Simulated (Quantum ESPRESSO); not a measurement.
# KMgF3, cubic perovskite type, strained in the (001) plane: a series in biaxial strain in the plane, part 5 of 6

Wanted: a table for KMgF3, cubic perovskite type, strained in the (001) plane against biaxial strain in the plane, and what can be fitted to it.

Quantum ESPRESSO 7.5; plane-wave DFT, PBE, GBRV ultrasoft pseudopotentials.

So far. Step 3 (Variable-cell relaxation, -4 %):  The last row is no step: it is a fresh SCF in the final cell with a new plane-wave basis, -1 meV from the row before. Step 6 (Relaxing cell and ions, -3 %):  The last row is no step: it is a fresh SCF in the final cell with a new plane-wave basis, -0 meV from the row before.

### Step 9. Variable-cell relaxation, 3 %

Input file m7.relax.in:

```
&control
  prefix = 'm7.relax'
  outdir = './out'
  pseudo_dir = './pseudo'
  nstep = 40
  forc_conv_thr = 0.001
  calculation = 'vc-relax'
/
&system
  ibrav = 0
  nat = 5
  ntyp = 3
  ecutwfc = 50
  ecutrho = 250
  occupations = 'fixed'
/
&electrons
  conv_thr = 1e-10
  mixing_beta = 0.6
  electron_maxstep = 120
/
&ions
/
&cell
  cell_dofree = 'z'
  press_conv_thr = 0.3
/
ATOMIC_SPECIES
  K   39.0983  k_pbe_v1.4.uspp.F.UPF
  F   18.9984  f_pbe_v1.4.uspp.F.UPF
  Mg  24.3050  mg_pbe_v1.4.uspp.F.UPF
CELL_PARAMETERS angstrom
  4.17509698145000 0.00000000000000 0.00000000000000
  0.00000000000000 4.17509698145000 0.00000000000000
  0.00000000000000 0.00000000000000 4.05349221500000
ATOMIC_POSITIONS crystal
  K   0.000000000000 0.000000000000 0.000000000000
  F   0.500000000000 0.500000000000 0.000000000000
  Mg  0.500000000000 0.500000000000 0.500000000000
  F   0.500000000000 0.000000000000 0.500000000000
  F   0.000000000000 0.500000000000 0.500000000000
K_POINTS automatic
  6 6 6 0 0 0
```

On the command line:

```
$ OMP_NUM_THREADS=1 mpirun -n 4 pw.x -nk 4 -in m7.relax.in > m7.relax.out
```

The program printed:

```text
[banner, memory and clock lines left out]
Program PWSCF v.7.5 starts
[...]
Message from routine setup:
[...]
number of electrons       =        40.00
     number of Kohn-Sham states=           20
     kinetic-energy cutoff     =      50.0000  Ry
     charge density cutoff     =     250.0000  Ry
[...]
number of k points=    40
[...]
Dense  grid:    31883 G-vectors     FFT dimensions: (  40,  40,  40)
[...]
Starting wfcs are   25 randomized atomic wfcs
[...]
estimated scf accuracy    <       0.34015264 Ry
[...]
estimated scf accuracy    <       0.12666941 Ry
[...]
estimated scf accuracy    <       0.00319648 Ry
[...]
estimated scf accuracy    <       0.00078275 Ry
[...]
estimated scf accuracy    <       0.00021246 Ry
[...]
estimated scf accuracy    <       0.00003107 Ry
[...]
estimated scf accuracy    <       0.00000027 Ry
[...]
estimated scf accuracy    <       0.00000012 Ry
[...]
estimated scf accuracy    <          5.0E-09 Ry
[...]
estimated scf accuracy    <          6.0E-09 Ry
[...]
estimated scf accuracy    <          3.3E-10 Ry
[...]
highest occupied level (ev):     1.8120
!    total energy              =    -328.89319281 Ry
     estimated scf accuracy    <          4.6E-11 Ry
[...]
one-electron contribution =    -193.57949916 Ry
     hartree contribution      =     111.88477770 Ry
     xc contribution           =     -54.37341941 Ry
     ewald contribution        =    -192.82505195 Ry
     convergence has been achieved in  12 iterations
[...]
Total force =     0.000000     Total SCF correction =     0.000000
[...]
estimated scf accuracy    <       0.00000264 Ry
[...]
estimated scf accuracy    <       0.00000052 Ry
[...]
estimated scf accuracy    <       0.00000008 Ry
[...]
estimated scf accuracy    <          3.8E-09 Ry
[...]
estimated scf accuracy    <          9.0E-10 Ry
[...]
estimated scf accuracy    <          1.7E-10 Ry
[...]
highest occupied level (ev):     1.8415
!    total energy              =    -328.89340526 Ry
     estimated scf accuracy    <          7.8E-11 Ry
[...]
one-electron contribution =    -193.23657199 Ry
     hartree contribution      =     111.76291386 Ry
     xc contribution           =     -54.37839786 Ry
     ewald contribution        =    -193.04134925 Ry
     convergence has been achieved in   7 iterations
[...]
Total force =     0.000000     Total SCF correction =     0.000000
[...]
WARNING: bfgs curvature condition failed, Theta= 0.984
[...]
estimated scf accuracy    <       0.00000315 Ry
[...]
estimated scf accuracy    <       0.00000060 Ry
[...]
estimated scf accuracy    <       0.00000010 Ry
[...]
estimated scf accuracy    <          4.1E-09 Ry
[...]
estimated scf accuracy    <          1.2E-09 Ry
[...]
estimated scf accuracy    <          2.0E-10 Ry
[...]
estimated scf accuracy    <          1.3E-10 Ry
[...]
estimated scf accuracy    <          1.7E-11 Ry
[...]
highest occupied level (ev):     1.8743
!    total energy              =    -328.89358668 Ry
     estimated scf accuracy    <          2.7E-14 Ry
[...]
one-electron contribution =    -192.86019977 Ry
     hartree contribution      =     111.62982265 Ry
     xc contribution           =     -54.38400514 Ry
     ewald contribution        =    -193.27920441 Ry
     convergence has been achieved in   9 iterations
[...]
Total force =     0.000000     Total SCF correction =     0.000000
[...]
estimated scf accuracy    <       0.00000721 Ry
[...]
estimated scf accuracy    <       0.00000135 Ry
[...]
estimated scf accuracy    <       0.00000023 Ry
[...]
estimated scf accuracy    <          9.3E-09 Ry
[...]
estimated scf accuracy    <          2.8E-09 Ry
[...]
estimated scf accuracy    <          4.8E-10 Ry
[...]
estimated scf accuracy    <          3.4E-10 Ry
[...]
estimated scf accuracy    <          4.2E-11 Ry
[...]
highest occupied level (ev):     1.9240
!    total energy              =    -328.89375117 Ry
     estimated scf accuracy    <          3.5E-13 Ry
[...]
one-electron contribution =    -192.29698838 Ry
     hartree contribution      =     111.43163889 Ry
     xc contribution           =     -54.39257354 Ry
     ewald contribution        =    -193.63582814 Ry
     convergence has been achieved in   9 iterations
[...]
Total force =     0.000000     Total SCF correction =     0.000000
[...]
estimated scf accuracy    <       0.00000399 Ry
[...]
estimated scf accuracy    <       0.00000077 Ry
[...]
estimated scf accuracy    <       0.00000013 Ry
[...]
estimated scf accuracy    <          5.9E-09 Ry
[...]
estimated scf accuracy    <          1.4E-09 Ry
[...]
estimated scf accuracy    <          2.5E-10 Ry
[...]
estimated scf accuracy    <          1.4E-10 Ry
[...]
estimated scf accuracy    <          1.8E-11 Ry
[...]
highest occupied level (ev):     1.9611
!    total energy              =    -328.89378549 Ry
     estimated scf accuracy    <          5.0E-14 Ry
[...]
one-electron contribution =    -191.88229811 Ry
     hartree contribution      =     111.28654205 Ry
     xc contribution           =     -54.39904132 Ry
     ewald contribution        =    -193.89898812 Ry
     convergence has been achieved in   9 iterations
[...]
Total force =     0.000000     Total SCF correction =     0.000000
[...]
number of electrons       =        40.00
     number of Kohn-Sham states=           20
     kinetic-energy cutoff     =      50.0000  Ry
     charge density cutoff     =     250.0000  Ry
[...]
number of k points=    40
[...]
Dense  grid:    31281 G-vectors     FFT dimensions: (  40,  40,  40)
[...]
Starting wfcs are   25 randomized atomic wfcs
[...]
estimated scf accuracy    <       0.31140522 Ry
[...]
estimated scf accuracy    <       0.08695509 Ry
[...]
estimated scf accuracy    <       0.00256772 Ry
[...]
estimated scf accuracy    <       0.00027521 Ry
[...]
estimated scf accuracy    <       0.00000563 Ry
[...]
estimated scf accuracy    <       0.00000032 Ry
[...]
estimated scf accuracy    <       0.00000013 Ry
[...]
estimated scf accuracy    <          2.2E-09 Ry
[...]
estimated scf accuracy    <          4.4E-10 Ry
[...]
estimated scf accuracy    <          2.0E-11 Ry
[...]
highest occupied level (ev):     1.9611
!    total energy              =    -328.89376539 Ry
     estimated scf accuracy    <          2.5E-13 Ry
[...]
one-electron contribution =    -191.88232076 Ry
     hartree contribution      =     111.28658893 Ry
     xc contribution           =     -54.39904544 Ry
     ewald contribution        =    -193.89898812 Ry
     convergence has been achieved in  11 iterations
[...]
Total force =     0.000000     Total SCF correction =     0.000000
[...]
```

Wall time 71 s (4 MPI ranks of Arm Neoverse V1, shared host); peak memory 0.46 GiB.

Step by step:

```
step  energy less that of the first step (eV)  largest force (eV/Å)  volume (Å³)
   1                                   0.0000                0.0000        70.66
   2                                  -0.0029                0.0000        70.41
   3                                  -0.0054                0.0000        70.14
   4                                  -0.0076                0.0000        69.73
   5                                  -0.0081                0.0000        69.43
   6                                  -0.0078                0.0000        69.43
```

```
conventional cell, symmetrised  before  after  change
                         a (Å)   4.175  4.175  -0.0 %
                         b (Å)   4.175  4.175  -0.0 %
                         c (Å)   4.053  3.983  -1.7 %
              volume (Å³/atom)   14.13  13.89  -1.7 %
```

The relaxed structure:

```xyz
5
Lattice="4.1751 0.0000 0.0000 0.0000 4.1751 0.0000 0.0000 0.0000 3.9829" Properties=species:S:1:pos:R:3 pbc="T T T"
K     0.0000    0.0000    0.0000
F     2.0875    2.0875    0.0000
Mg    2.0875    2.0875    1.9915
F     2.0875    0.0000    1.9915
F     0.0000    2.0875    1.9915
```

 The last row is no step: it is a fresh SCF in the final cell with a new plane-wave basis, +0 meV from the row before.

Read from the output:

| Item | Value |
| --- | --- |
| free energy | -4474.8276 eV |
| valence top, on the run's zero | 1.961 eV |

### Step 10. SCF with pw.x, 3 %

Input file m7.scf.in:

```
&control
  prefix = 'm7.scf'
  outdir = './out'
  pseudo_dir = './pseudo'
  calculation = 'scf'
  tprnfor = .true.
/
&system
  ibrav = 0
  nat = 5
  ntyp = 3
  ecutwfc = 40
  ecutrho = 200
  occupations = 'fixed'
  nbnd = 24
/
&electrons
  conv_thr = 1e-09
  mixing_beta = 0.6
  electron_maxstep = 120
/
ATOMIC_SPECIES
  K   39.0983  k_pbe_v1.4.uspp.F.UPF
  F   18.9984  f_pbe_v1.4.uspp.F.UPF
  Mg  24.3050  mg_pbe_v1.4.uspp.F.UPF
CELL_PARAMETERS angstrom
  4.17509698100000 0.00000000000000 0.00000000000000
  0.00000000000000 4.17509698100000 0.00000000000000
  0.00000000000000 0.00000000000000 3.98291061300000
ATOMIC_POSITIONS crystal
  K   0.000000000000 0.000000000000 0.000000000000
  F   0.500000000000 0.500000000000 0.000000000000
  Mg  0.500000000000 0.500000000000 0.500000000000
  F   0.500000000000 0.000000000000 0.500000000000
  F   0.000000000000 0.500000000000 0.500000000000
K_POINTS automatic
  6 6 6 0 0 0
```

On the command line:

```
$ OMP_NUM_THREADS=1 mpirun -n 4 pw.x -nk 4 -in m7.scf.in > m7.scf.out
```

The program printed:

```text
[banner, memory and clock lines left out]
Program PWSCF v.7.5 starts
[...]
Message from routine setup:
[...]
number of electrons       =        40.00
     number of Kohn-Sham states=           24
     kinetic-energy cutoff     =      40.0000  Ry
     charge density cutoff     =     200.0000  Ry
[...]
number of k points=    40
[...]
Dense  grid:    22421 G-vectors     FFT dimensions: (  36,  36,  36)
[...]
Starting wfcs are   25 randomized atomic wfcs
[...]
estimated scf accuracy    <       0.32026287 Ry
[...]
estimated scf accuracy    <       0.10838421 Ry
[...]
estimated scf accuracy    <       0.00352119 Ry
[...]
estimated scf accuracy    <       0.00024829 Ry
[...]
estimated scf accuracy    <       0.00003767 Ry
[...]
estimated scf accuracy    <       0.00000287 Ry
[...]
estimated scf accuracy    <       0.00000098 Ry
[...]
estimated scf accuracy    <       0.00000002 Ry
[...]
highest occupied, lowest unoccupied level (ev):     1.9616    8.6109
!    total energy              =    -328.89073000 Ry
     estimated scf accuracy    <          3.3E-10 Ry
[...]
one-electron contribution =    -191.87786705 Ry
     hartree contribution      =     111.28465563 Ry
     xc contribution           =     -54.39853045 Ry
     ewald contribution        =    -193.89898813 Ry
     convergence has been achieved in   9 iterations
[...]
Total force =     0.000000     Total SCF correction =     0.000000
[...]
```

Wall time 8 s (4 MPI ranks); peak memory 0.37 GiB.

Numbers from this step:

| Property | Result |
| --- | --- |
| free energy | -4474.7863 eV |
| valence top, on the run's zero | 1.962 eV |
| conduction bottom, on the run's zero | 8.611 eV |
| gap by band count | 6.649 eV |

### Step 11. Complex band structure, 3 %

Input file m7.cbs.in:

```
&inputcond
  outdir = './out'
  prefixl = 'm7.scf'
  band_file = 'm7.cbs'
  ikind = 0
  ewind = 4.0
  epsproj = 1e-05
  nz1 = 7
  energy0 = 9.45
  denergy = -0.15
/
3
  0.00000000 0.00000000 1.00000000
  0.50000000 0.00000000 1.00000000
  0.50000000 0.50000000 1.00000000
71
```

On the command line:

```
$ OMP_NUM_THREADS=1 mpirun -n 4 pwcond.x -in m7.cbs.in > m7.cbs.out
```

The program printed:

```text
[banner, memory and clock lines left out]
Program PWCOND v.7.5 starts
[citation notice left out]

[...]
./out/m7.scf.save/

     IMPORTANT: XC functional enforced from input :
     Exchange-correlation= PBE
                           (   1   4   3   4   0   0   0)
     Any further DFT definition will be discarded
     Please, verify this is what you really want

     Reading collected, re-writing distributed wavefunctions

===== INPUT FILE containing the left lead =====

     GEOMETRY:

     lattice parameter (alat)  =       7.8898  a.u.
[...]
---  E-Ef =   -0.9000000  k =    0.5000000   0.5000000
---  ie =         70  ik =          3
 Nchannels of the left tip =            0
 Right moving states:
   k1(2pi/a)   k2(2pi/a)   E-Ef (eV)
 Left moving states:
   k1(2pi/a)   k2(2pi/a)   E-Ef (eV)

---  E-Ef =   -1.0500000  k =    0.5000000   0.5000000
---  ie =         71  ik =          3
 Nchannels of the left tip =            2
 Right moving states:
   k1(2pi/a)   k2(2pi/a)   E-Ef (eV)
  -0.0565554   0.0000000  -1.0500000
  -0.0565554   0.0000000  -1.0500000
 Left moving states:
   k1(2pi/a)   k2(2pi/a)   E-Ef (eV)
   0.0565555   0.0000000  -1.0500000
   0.0565555   0.0000000  -1.0500000

[...]
```

The job ended after 3 min (4 MPI ranks; peak memory 0.33 GiB; 12 min of CPU time).

K across = (0, 0) in the cell's reciprocal vectors; values within 0.0025 1/Å of each other count once, columns are sorted by size at each energy, a dash where no further value was kept. The Im kz of the slowest decaying states by energy, zero at the highest filled level of the SCF mesh:

```
energy (eV)  decay 1 (Å⁻¹)  decay 2 (Å⁻¹)  decay 3 (Å⁻¹)
     -1.050          0.236          0.515          0.746
     -0.450          0.128          0.322          0.873
      0.000          0.273          0.507          0.535
      0.450          0.393          0.657          0.661
      1.050          0.475          0.741          0.773
      1.500           0.51          0.778          0.828
      1.950           0.53          0.802          0.869
      2.550          0.541           0.82          0.907
      3.000          0.538          0.827          0.896
      3.450          0.528          0.828          0.881
      4.050          0.502          0.823          0.857
      4.500          0.473          0.814          0.836
      4.950          0.435          0.802          0.813
      5.550          0.364          0.776           0.78
      6.000          0.288          0.746          0.759
      6.450          0.164          0.711          0.734
      7.050          0.659          0.694          0.916
      7.500          0.615          0.658          0.898
      7.950          0.563          0.614          0.877
      8.550           0.48          0.541          0.848
      9.000            0.4          0.469          0.823
```

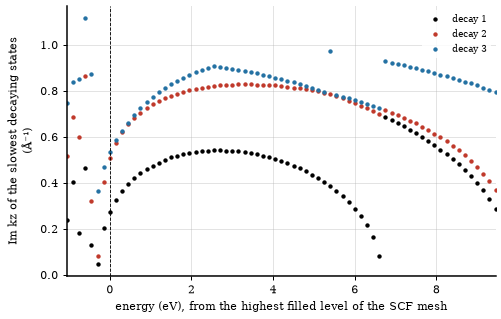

Im kz of the slowest decaying states against energy.

(Part 5 of 6 ends here.)

[Logs are printed without paths, hosts, clocks, repeated set-up lines and the standing remarks that a program may print on its own settings, such as how far it seeks lower states.]

[Hosts, paths, dates, database ids (printed as entryN), source tags and the programs' standing remarks are cut or masked in the printed files.]

[Maps of the electrostatic potential energy from the unnamed code leave out the sawtooth potential of an applied field or a dipole correction, so their vacuum need not be flat; planar profiles and work functions include it.]
